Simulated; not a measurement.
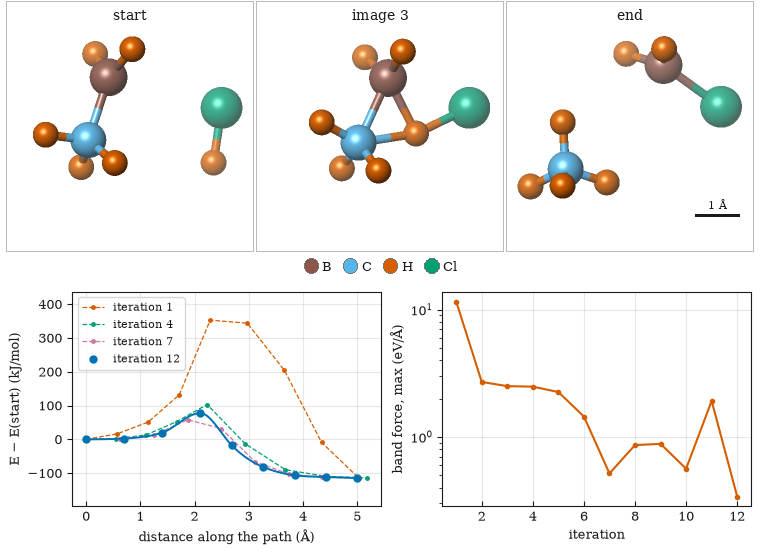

NEB run on CH₆BCl, made up at the start of CH5B and HCl. Images are numbered from 0 (start) to 8 (end). The plot follows the band through its iterations. The picture is a ball-and-stick view, seen at a tilt.

Computed with RKS CAM-B3LYP/6-31G*. Set-up: 7 movable images; climbing image; force threshold 0.5 eV/Å; iteration limit 60; starting path through a guess of the saddle point.

Q: Judge this run.

A: The run met only a loose threshold, so the barrier can't be trusted yet. The band converged in 12 iterations. The largest component of the band force went from 12 to 0.34 eV/Å. The climbing image converged on the top of the path. Its curvatures weren't checked. The force threshold is so loose that the height of the top is at best an upper bound. The first iteration put the highest image at 352.7 kJ/mol. The energy climbs by 77.6 kJ/mol to image 3 and then falls by 191.7 kJ/mol, so the end point sits at −114.1 kJ/mol.

Limits of the set-up: the start holds two separate molecules, 3.0 Å apart at their closest, whose relative position is a soft coordinate and is computed without a dispersion correction.

Cost: 2.6 min on 2 threads of Intel(R) Xeon(R) Platinum 8259CL CPU @ 2.50GHz (Skylake/Cascade Lake), with other jobs on the host, peak memory 0.15 GiB.
